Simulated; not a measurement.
**Nudged elastic band of C2H11NO2Si2 (part 1 of 2)**

- system: C2H11NO2Si2
- method: RKS B3LYP/6-31G*

The run did not end well. It belongs to a series of runs on one base structure; here: band between the two ends.

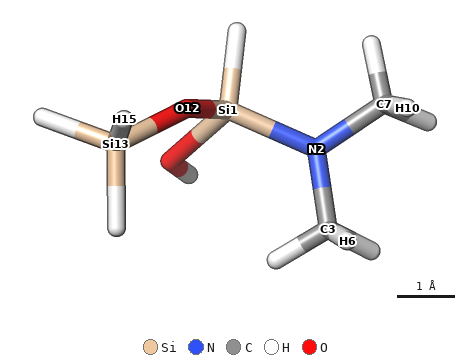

The structure as given in the input (stick view, seen at a tilt; atoms are numbered from 1 in the order of the input). Bond lengths as drawn: C–H 1.09 to 1.10 Å, C–N 1.46 Å, H–O 0.97 Å, H–Si 1.48 to 1.49 Å, N–Si 1.72 Å and O–Si 1.65 to 1.66 Å.

### Outcome

| quantity | value |
| --- | --- |
| outcome | not converged |
| barrier, forward (band not converged) | 2.576 eV |
| barrier, backward | 1.322 eV |
| hardware | 4 threads of Arm Neoverse V1, 24 GiB of memory available, shared host |
| wall time | 19 min (CPU time 69 min) |
| peak memory | 0.43 GiB |

The run did not converge: “NEB band did not converge after 60 iterations: max|band force component| = 2.88e0 eV/Å (threshold 5.0e-2); raise `neb.max_iterations` in a new run, which can start from the last band evaluated (`neb.initial_path`, with `crystal.atoms` and `neb.final_atoms` set to its first and last images), add images, or start from endpoints closer to local minima …” Its last values are not results.

### Input file
```yaml
crystal:
  periodic: [false, false, false]
  atoms:
    - { symbol: Si, position_ang: [0.298775, -0.115001, 0.028997] }
    - { symbol: "N", position_ang: [0.742906, -0.165465, 1.689392] }
    - { symbol: C, position_ang: [-0.236076, -0.436088, 2.73537] }
    - { symbol: H, position_ang: [-1.11177, -0.936468, 2.310848] }
    - { symbol: H, position_ang: [0.192252, -1.096386, 3.503731] }
    - { symbol: H, position_ang: [-0.574925, 0.484097, 3.237716] }
    - { symbol: C, position_ang: [1.966509, 0.454227, 2.179394] }
    - { symbol: H, position_ang: [2.458745, -0.193673, 2.91958] }
    - { symbol: H, position_ang: [2.666937, 0.614406, 1.353887] }
    - { symbol: H, position_ang: [1.777551, 1.42736, 2.66056] }
    - { symbol: H, position_ang: [1.564793, -0.00558, -0.727839] }
    - { symbol: O, position_ang: [-0.666339, 1.14681, -0.41652] }
    - { symbol: Si, position_ang: [-2.187705, 1.520168, -0.950752] }
    - { symbol: H, position_ang: [-3.231519, 0.953515, -0.053637] }
    - { symbol: H, position_ang: [-2.318261, 3.00038, -0.951449] }
    - { symbol: H, position_ang: [-2.418047, 1.014711, -2.330274] }
    - { symbol: O, position_ang: [-0.613282, -1.454791, -0.346716] }
    - { symbol: H, position_ang: [-0.261446, -2.295324, -0.022292] }
basis:
  gaussian: { orbitals: "6-31G*" }
hamiltonian:
  xc: b3lyp
neb:
  order_check: false
  images: 5
  f_tol: 0.05
  max_iterations: 60
  final_atoms:
    - { symbol: Si, position_ang: [0.47956004, 1.17996004, -0.03177019] }
    - { symbol: "N", position_ang: [0.58291646, -0.1718684, 1.65940862] }
    - { symbol: C, position_ang: [-0.31546755, 0.24957419, 2.75040701] }
    - { symbol: H, position_ang: [-1.33616111, 0.30828012, 2.36601515] }
    - { symbol: H, position_ang: [-0.2821662, -0.44682161, 3.59805297] }
    - { symbol: H, position_ang: [-0.00968574, 1.24331649, 3.09131915] }
    - { symbol: C, position_ang: [1.97710993, -0.37295136, 2.09978025] }
    - { symbol: H, position_ang: [2.04568102, -1.11097336, 2.90891986] }
    - { symbol: H, position_ang: [2.5677955, -0.69500733, 1.2405247] }
    - { symbol: H, position_ang: [2.37156081, 0.58350138, 2.45553962] }
    - { symbol: H, position_ang: [0.22691929, -1.03952941, 1.25518641] }
    - { symbol: O, position_ang: [-1.03995772, 0.44266688, -0.4173869] }
    - { symbol: Si, position_ang: [-2.55641087, 0.92444617, -0.84835293] }
    - { symbol: H, position_ang: [-3.55412828, 0.4016157, 0.13077439] }
    - { symbol: H, position_ang: [-2.6920063, 2.4090387, -0.88995112] }
    - { symbol: H, position_ang: [-2.91685403, 0.38780006, -2.19099624] }
    - { symbol: O, position_ang: [1.48955569, 0.17505434, -0.96209664] }
    - { symbol: H, position_ang: [1.01083704, -0.55120462, -1.39537809] }
  initial_path:
    images:
      - { positions_ang: [[0.298775, -0.115001, 0.028997], [0.742906, -0.165465, 1.689392], [-0.236076, -0.436088, 2.73537], [-1.11177, -0.936468, 2.310848], [0.192252, -1.096386, 3.503731], [-0.574925, 0.484097, 3.237716], [1.966509, 0.454227, 2.179394], [2.458745, -0.193673, 2.91958], [2.666937, 0.614406, 1.353887], [1.777551, 1.42736, 2.66056], [1.564793, -0.00558, -0.727839], [-0.666339, 1.14681, -0.41652], [-2.187705, 1.520168, -0.950752], [-3.231519, 0.953515, -0.053637], [-2.318261, 3.00038, -0.951449], [-2.418047, 1.014711, -2.330274], [-0.613282, -1.454791, -0.346716], [-0.261446, -2.295324, -0.022292]] }
      - { positions_ang: [[0.19986079, -0.07684052, 0.01945097], [0.87444735, -0.10922237, 1.68324893], [-0.18374811, -0.41570881, 2.62498949], [-0.98273452, -0.95783233, 2.12494815], [0.19450886, -1.04783157, 3.43967396], [-0.59380178, 0.50286802, 3.05929923], [2.09490183, 0.43037121, 2.25549418], [2.50584622, -0.2653534, 2.99480312], [2.84293379, 0.57693401, 1.46786174], [1.91111466, 1.39878013, 2.75338421], [1.5884074, -0.00264759, -0.38676078], [-0.70798012, 1.22061698, -0.46483805], [-2.25829327, 1.48671091, -0.9819724], [-3.22485931, 0.84721125, -0.07553839], [-2.50025307, 2.93488834, -0.98246826], [-2.4528746, 0.96505535, -2.35004128], [-0.67065168, -1.42771462, -0.41756303], [-0.58772644, -2.14338701, 0.05602419]] }
      - { positions_ang: [[0.10094658, -0.03868004, 0.00990494], [1.0059887, -0.05297973, 1.67710585], [-0.13142022, -0.39532963, 2.51460897], [-0.85369904, -0.97919666, 1.93904831], [0.19676572, -0.99927714, 3.37561693], [-0.61267856, 0.52163904, 2.88088247], [2.22329466, 0.40651543, 2.33159437], [2.55294744, -0.33703379, 3.07002624], [3.01893058, 0.53946202, 1.58183648], [2.04467832, 1.37020026, 2.84620843], [1.61202179, 0.00028483, -0.04568255], [-0.74962123, 1.29442397, -0.51315611], [-2.32888155, 1.45325383, -1.01319279], [-3.21819962, 0.74090749, -0.09743979], [-2.68224513, 2.86939669, -1.01348751], [-2.4877022, 0.9153997, -2.36980856], [-0.72802136, -1.40063824, -0.48841006], [-0.91400688, -1.99145001, 0.13434038]] }
      - { positions_ang: [[0.00203237, -0.00051956, 0.00035891], [1.13753004, 0.0032629, 1.67096278], [-0.07909232, -0.37495044, 2.40422846], [-0.72466356, -1.00056099, 1.75314846], [0.19902258, -0.95072271, 3.31155989], [-0.63155534, 0.54041007, 2.7024657], [2.35168748, 0.38265964, 2.40769455], [2.60004865, -0.40871419, 3.14524937], [3.19492738, 0.50199003, 1.69581122], [2.17824198, 1.34162038, 2.93903264], [1.63563619, 0.00321724, 0.29539567], [-0.79126235, 1.36823095, -0.56147416], [-2.39946982, 1.41979674, -1.04441319], [-3.21153993, 0.63460374, -0.11934118], [-2.8642372, 2.80390503, -1.04450677], [-2.5225298, 0.86574404, -2.38957584], [-0.78539103, -1.37356187, -0.55925709], [-1.24028732, -1.83951302, 0.21265657]] }
      - { positions_ang: [[0.16120826, 0.39297364, -0.01035079], [0.95265885, -0.0551142, 1.66711139], [-0.15788407, -0.16677556, 2.51962131], [-0.92849607, -0.56428062, 1.95743736], [0.03862632, -0.78275567, 3.40705759], [-0.42426548, 0.77471221, 2.83208352], [2.2268283, 0.13078931, 2.30505645], [2.41525944, -0.64280058, 3.06647286], [2.98588342, 0.10299091, 1.54404905], [2.24268159, 1.08891405, 2.7778683], [1.16606389, -0.34436498, 0.61532592], [-0.87416081, 1.0597096, -0.51344508], [-2.4517835, 1.25467988, -0.97905977], [-3.32573604, 0.55694106, -0.03596932], [-2.8068269, 2.67228292, -0.99298822], [-2.65397121, 0.70642938, -2.32338264], [-0.02707546, -0.85735646, -0.69353694], [-0.48991253, -1.41007689, -0.32335499]] }
      - { positions_ang: [[0.32038415, 0.78646684, -0.02106049], [0.76778765, -0.1134913, 1.66326001], [-0.23667581, 0.04139931, 2.63501416], [-1.13232859, -0.12800025, 2.16172625], [-0.12176994, -0.61478864, 3.50255528], [-0.21697561, 1.00901435, 2.96170133], [2.10196911, -0.12108103, 2.20241835], [2.23047023, -0.87688697, 2.98769636], [2.77683946, -0.29600821, 1.39228687], [2.3071212, 0.83620771, 2.61670396], [0.69649159, -0.69194719, 0.93525616], [-0.95705927, 0.75118824, -0.46541599], [-2.50409719, 1.08956303, -0.91370635], [-3.43993216, 0.47927838, 0.04740254], [-2.7494166, 2.54066081, -0.94146967], [-2.78541262, 0.54711472, -2.25718944], [0.73124012, -0.34115106, -0.82781679], [0.26046226, -0.98064076, -0.85936654]] }
      - { positions_ang: [[0.47956004, 1.17996004, -0.03177019], [0.58291646, -0.1718684, 1.65940862], [-0.31546755, 0.24957419, 2.75040701], [-1.33616111, 0.30828012, 2.36601515], [-0.2821662, -0.44682161, 3.59805297], [-0.00968574, 1.24331649, 3.09131915], [1.97710993, -0.37295136, 2.09978025], [2.04568102, -1.11097336, 2.90891986], [2.5677955, -0.69500733, 1.2405247], [2.37156081, 0.58350138, 2.45553962], [0.22691929, -1.03952941, 1.25518641], [-1.03995772, 0.44266688, -0.4173869], [-2.55641087, 0.92444617, -0.84835293], [-3.55412828, 0.4016157, 0.13077439], [-2.6920063, 2.4090387, -0.88995112], [-2.91685403, 0.38780006, -2.19099624], [1.48955569, 0.17505434, -0.96209664], [1.01083704, -0.55120462, -1.39537809]] }
```

Command:
```bash
dft run input.yaml --threads 4 --pin off --max-ram 5120MiB --backend cpu --events-out ev --progress --plain --runs-dir out
```

### What the program printed
```
Engine: dft, aarch64-unknown-linux-gnu
Functional definition: B3LYP
  parameter a0 = 0.2
  parameter ax = 0.72
  parameter ac = 0.81
  exchange = (1 - a0 - ax)*slater_x + ax*b88_x + a0*exact_x
  correlation = (1 - ac)*vwn_rpa_c + ac*lyp_c
1490 factors; integrals over basis functions are off by at most 7.6e-4 eV
mean field evaluation 1: about -23583.1232 eV, gradient 8.5e1 eV
mean field evaluation 2: about -23563.0893 eV, gradient 1.3e2 eV
mean field evaluation 4: about -23596.4623 eV, gradient 6.8e0 eV
mean field evaluation 8: about -23596.5702 eV, gradient 5.7e-1 eV
mean field evaluation 16: about -23596.5708 eV, gradient 2.4e-5 eV
mean field -23596.57079234 eV, -867.1579822884 hartree, gradient 2.4e-5 eV, S^2 0.000000; 0 other end points of the search recorded, 0 dependent functions left out
the calculation of the forces begins
reference -23596.57109642 eV, -867.1579934629 hartree; 37, 37 occupied and 98, 98 virtual orbitals, 1490 factors
1490 factors; integrals over basis functions are off by at most 7.8e-4 eV
mean field evaluation 32: about -23595.3175 eV, gradient 1.5e-4 eV
mean field -23595.31747947 eV, -867.1119238898 hartree, gradient 9.4e-6 eV, S^2 0.000000; 0 other end points of the search recorded, 0 dependent functions left out
[... from here on the field's lines of each further geometry are left out, up to the last ...]
NEB iter   1: max|band force component| = 2.335e1 eV/Å  barrier→ = 13.4004 eV  barrier← = 12.1471 eV  Δτ_max = 0.2000 Å  (199 SCF iters)
NEB iter   2: max|band force component| = 1.008e1 eV/Å  barrier→ = 7.4286 eV  barrier← = 6.1753 eV  Δτ_max = 0.1965 Å  (158 SCF iters)
NEB iter   3: max|band force component| = 4.707e0 eV/Å  barrier→ = 4.8339 eV  barrier← = 3.5806 eV  Δτ_max = 0.1989 Å  (151 SCF iters)
NEB iter   4: max|band force component| = 2.701e0 eV/Å  barrier→ = 3.8822 eV  barrier← = 2.6289 eV  Δτ_max = 0.2000 Å  (144 SCF iters)
NEB iter   5: max|band force component| = 2.488e0 eV/Å  barrier→ = 4.1109 eV  barrier← = 2.8575 eV  Δτ_max = 0.1993 Å  (146 SCF iters)
NEB iter   6: max|band force component| = 1.654e0 eV/Å  barrier→ = 4.1683 eV  barrier← = 2.9150 eV  Δτ_max = 0.2000 Å  (148 SCF iters)
NEB iter   7: max|band force component| = 2.169e0 eV/Å  barrier→ = 4.1791 eV  barrier← = 2.9258 eV  Δτ_max = 0.1009 Å  (150 SCF iters)
NEB iter   8: max|band force component| = 7.239e-1 eV/Å  barrier→ = 4.1349 eV  barrier← = 2.8816 eV  Δτ_max = 0.1995 Å  (141 SCF iters)
NEB iter   9: max|band force component| = 7.785e-1 eV/Å  barrier→ = 4.0635 eV  barrier← = 2.8102 eV  Δτ_max = 0.1985 Å  (149 SCF iters)
NEB iter  10: max|band force component| = 7.266e-1 eV/Å  barrier→ = 3.9554 eV  barrier← = 2.7020 eV  Δτ_max = 0.1984 Å  (148 SCF iters)
NEB iter  11: max|band force component| = 7.202e-1 eV/Å  barrier→ = 3.6387 eV  barrier← = 2.3854 eV  Δτ_max = 0.2000 Å  (148 SCF iters)
NEB iter  12: max|band force component| = 8.529e-1 eV/Å  barrier→ = 3.6170 eV  barrier← = 2.3637 eV  Δτ_max = 0.1001 Å  (148 SCF iters)
NEB iter  13: max|band force component| = 5.740e-1 eV/Å  barrier→ = 3.6257 eV  barrier← = 2.3724 eV  Δτ_max = 0.1014 Å  (149 SCF iters)
NEB iter  14: max|band force component| = 1.354e0 eV/Å  barrier→ = 3.6539 eV  barrier← = 2.4006 eV  CI = image 3  Δτ_max = 0.1016 Å  (148 SCF iters)
NEB iter  15: max|band force component| = 1.292e0 eV/Å  barrier→ = 3.6773 eV  barrier← = 2.4240 eV  CI = image 3  Δτ_max = 0.1986 Å  (148 SCF iters)
NEB iter  16: max|band force component| = 1.322e0 eV/Å  barrier→ = 3.8358 eV  barrier← = 2.5825 eV  CI = image 3  Δτ_max = 0.2000 Å  (144 SCF iters)
NEB iter  17: max|band force component| = 1.426e0 eV/Å  barrier→ = 4.0016 eV  barrier← = 2.7483 eV  CI = image 3  Δτ_max = 0.1996 Å  (149 SCF iters)
NEB iter  18: max|band force component| = 1.754e0 eV/Å  barrier→ = 4.1704 eV  barrier← = 2.9171 eV  CI = image 3  Δτ_max = 0.2000 Å  (147 SCF iters)
NEB iter  19: max|band force component| = 2.168e0 eV/Å  barrier→ = 4.3950 eV  barrier← = 3.1417 eV  CI = image 3  Δτ_max = 0.2000 Å  (145 SCF iters)
NEB iter  20: max|band force component| = 1.710e0 eV/Å  barrier→ = 4.9019 eV  barrier← = 3.6486 eV  CI = image 3  Δτ_max = 0.1955 Å  (151 SCF iters)
NEB iter  21: max|band force component| = 7.000e-1 eV/Å  barrier→ = 5.1460 eV  barrier← = 3.8927 eV  CI = image 3  Δτ_max = 0.2000 Å  (149 SCF iters)
NEB iter  22: max|band force component| = 8.333e-1 eV/Å  barrier→ = 4.9664 eV  barrier← = 3.7131 eV  CI = image 3  Δτ_max = 0.1924 Å  (143 SCF iters)
NEB iter  23: max|band force component| = 1.032e0 eV/Å  barrier→ = 4.7699 eV  barrier← = 3.5166 eV  CI = image 3  Δτ_max = 0.1926 Å  (150 SCF iters)
NEB iter  24: max|band force component| = 1.334e0 eV/Å  barrier→ = 4.5941 eV  barrier← = 3.3408 eV  CI = image 3  Δτ_max = 0.1923 Å  (148 SCF iters)
NEB iter  25: max|band force component| = 1.440e0 eV/Å  barrier→ = 4.4383 eV  barrier← = 3.1850 eV  CI = image 3  Δτ_max = 0.1914 Å  (150 SCF iters)
NEB iter  26: max|band force component| = 1.409e0 eV/Å  barrier→ = 4.3252 eV  barrier← = 3.0719 eV  CI = image 3  Δτ_max = 0.1976 Å  (150 SCF iters)
NEB iter  27: max|band force component| = 1.115e0 eV/Å  barrier→ = 4.2396 eV  barrier← = 2.9863 eV  CI = image 3  Δτ_max = 0.1989 Å  (144 SCF iters)
NEB iter  28: max|band force component| = 1.019e0 eV/Å  barrier→ = 4.1240 eV  barrier← = 2.8707 eV  CI = image 3  Δτ_max = 0.1994 Å  (148 SCF iters)
NEB iter  29: max|band force component| = 1.037e0 eV/Å  barrier→ = 3.9904 eV  barrier← = 2.7371 eV  CI = image 3  Δτ_max = 0.1999 Å  (147 SCF iters)
NEB iter  30: max|band force component| = 1.041e0 eV/Å  barrier→ = 3.8470 eV  barrier← = 2.5937 eV  CI = image 3  Δτ_max = 0.2000 Å  (148 SCF iters)
NEB iter  31: max|band force component| = 9.972e-1 eV/Å  barrier→ = 3.7049 eV  barrier← = 2.4516 eV  CI = image 3  Δτ_max = 0.2000 Å  (149 SCF iters)
NEB iter  32: max|band force component| = 8.886e-1 eV/Å  barrier→ = 3.5686 eV  barrier← = 2.3153 eV  CI = image 3  Δτ_max = 0.2000 Å  (147 SCF iters)
NEB iter  33: max|band force component| = 8.217e-1 eV/Å  barrier→ = 3.4447 eV  barrier← = 2.1913 eV  CI = image 3  Δτ_max = 0.2000 Å  (147 SCF iters)
NEB iter  34: max|band force component| = 1.051e0 eV/Å  barrier→ = 3.3378 eV  barrier← = 2.0845 eV  CI = image 3  Δτ_max = 0.1009 Å  (148 SCF iters)
NEB iter  35: max|band force component| = 8.302e-1 eV/Å  barrier→ = 3.2950 eV  barrier← = 2.0417 eV  CI = image 3  Δτ_max = 0.2000 Å  (148 SCF iters)
NEB iter  36: max|band force component| = 1.091e0 eV/Å  barrier→ = 3.2359 eV  barrier← = 1.9826 eV  CI = image 3  Δτ_max = 0.2000 Å  (152 SCF iters)
NEB iter  37: max|band force component| = 1.361e0 eV/Å  barrier→ = 3.1952 eV  barrier← = 1.9419 eV  CI = image 3  Δτ_max = 0.1008 Å  (148 SCF iters)
NEB iter  38: max|band force component| = 1.176e0 eV/Å  barrier→ = 3.1637 eV  barrier← = 1.9104 eV  CI = image 3  Δτ_max = 0.2000 Å  (143 SCF iters)
NEB iter  39: max|band force component| = 6.983e-1 eV/Å  barrier→ = 3.1086 eV  barrier← = 1.8552 eV  CI = image 3  Δτ_max = 0.1984 Å  (147 SCF iters)
NEB iter  40: max|band force component| = 1.639e0 eV/Å  barrier→ = 2.8247 eV  barrier← = 1.5714 eV  CI = image 3  Δτ_max = 0.1004 Å  (149 SCF iters)
NEB iter  41: max|band force component| = 8.718e-1 eV/Å  barrier→ = 3.0255 eV  barrier← = 1.7722 eV  CI = image 3  Δτ_max = 0.2000 Å  (148 SCF iters)
NEB iter  42: max|band force component| = 1.476e0 eV/Å  barrier→ = 3.0511 eV  barrier← = 1.7978 eV  CI = image 3  Δτ_max = 0.2000 Å  (147 SCF iters)
NEB iter  43: max|band force component| = 7.707e-1 eV/Å  barrier→ = 3.1061 eV  barrier← = 1.8528 eV  CI = image 3  Δτ_max = 0.1975 Å  (148 SCF iters)
NEB iter  44: max|band force component| = 6.425e-1 eV/Å  barrier→ = 3.0984 eV  barrier← = 1.8451 eV  CI = image 3  Δτ_max = 0.2000 Å  (146 SCF iters)
NEB iter  45: max|band force component| = 9.602e-1 eV/Å  barrier→ = 3.1085 eV  barrier← = 1.8552 eV  CI = image 3  Δτ_max = 0.1994 Å  (149 SCF iters)
NEB iter  46: max|band force component| = 1.149e0 eV/Å  barrier→ = 3.1254 eV  barrier← = 1.8721 eV  CI = image 3  Δτ_max = 0.1003 Å  (144 SCF iters)
NEB iter  47: max|band force component| = 1.170e0 eV/Å  barrier→ = 3.1032 eV  barrier← = 1.8499 eV  CI = image 3  Δτ_max = 0.1992 Å  (145 SCF iters)
NEB iter  48: max|band force component| = 1.984e0 eV/Å  barrier→ = 3.0238 eV  barrier← = 1.7705 eV  CI = image 3  Δτ_max = 0.2000 Å  (144 SCF iters)
NEB iter  49: max|band force component| = 2.587e0 eV/Å  barrier→ = 2.9539 eV  barrier← = 1.7006 eV  CI = image 3  Δτ_max = 0.1998 Å  (144 SCF iters)
NEB iter  50: max|band force component| = 2.991e0 eV/Å  barrier→ = 2.8862 eV  barrier← = 1.6329 eV  CI = image 3  Δτ_max = 0.1981 Å  (144 SCF iters)
NEB iter  51: max|band force component| = 3.007e0 eV/Å  barrier→ = 2.8058 eV  barrier← = 1.5524 eV  CI = image 3  Δτ_max = 0.2000 Å  (143 SCF iters)
NEB iter  52: max|band force component| = 2.629e0 eV/Å  barrier→ = 2.6862 eV  barrier← = 1.4329 eV  CI = image 3  Δτ_max = 0.1968 Å  (141 SCF iters)
NEB iter  53: max|band force component| = 3.048e0 eV/Å  barrier→ = 2.6923 eV  barrier← = 1.4390 eV  CI = image 3  Δτ_max = 0.1991 Å  (143 SCF iters)
NEB iter  54: max|band force component| = 3.453e0 eV/Å  barrier→ = 2.6282 eV  barrier← = 1.3749 eV  CI = image 3  Δτ_max = 0.2000 Å  (145 SCF iters)
NEB iter  55: max|band force component| = 4.538e0 eV/Å  barrier→ = 2.8486 eV  barrier← = 1.5953 eV  CI = image 3  Δτ_max = 0.1005 Å  (145 SCF iters)
NEB iter  56: max|band force component| = 4.482e0 eV/Å  barrier→ = 2.7139 eV  barrier← = 1.4606 eV  CI = image 3  Δτ_max = 0.2000 Å  (139 SCF iters)
NEB iter  57: max|band force component| = 4.644e0 eV/Å  barrier→ = 2.4365 eV  barrier← = 1.1832 eV  CI = image 3  Δτ_max = 0.2000 Å  (148 SCF iters)
NEB iter  58: max|band force component| = 4.130e0 eV/Å  barrier→ = 2.1314 eV  barrier← = 0.8781 eV  CI = image 3  Δτ_max = 0.1999 Å  (144 SCF iters)
NEB iter  59: max|band force component| = 1.387e1 eV/Å  barrier→ = 2.1830 eV  barrier← = 0.9297 eV  CI = image 4  Δτ_max = 0.1998 Å  (142 SCF iters)
the calculation of the forces begins
reference -23594.56656795 eV, -867.0843284004 hartree; 37, 37 occupied and 98, 98 virtual orbitals, 1490 factors
these checks for a lower state are left out or cut short: starts, cluster_reference, orbital_swaps, neighbouring_geometries, increment
1490 factors; integrals over basis functions are off by at most 7.4e-4 eV
mean field -23595.30020484 eV, -867.1112890589 hartree, gradient 1.3e-5 eV, S^2 0.000000; 0 other end points of the search recorded, 0 dependent functions left out
the calculation of the forces begins
reference -23595.30049910 eV, -867.1112998728 hartree; 37, 37 occupied and 98, 98 virtual orbitals, 1490 factors
NEB iter  60: max|band force component| = 2.884e0 eV/Å  barrier→ = 2.5757 eV  barrier← = 1.3224 eV  CI = image 3  Δτ_max = 0.2000 Å  (146 SCF iters)
```
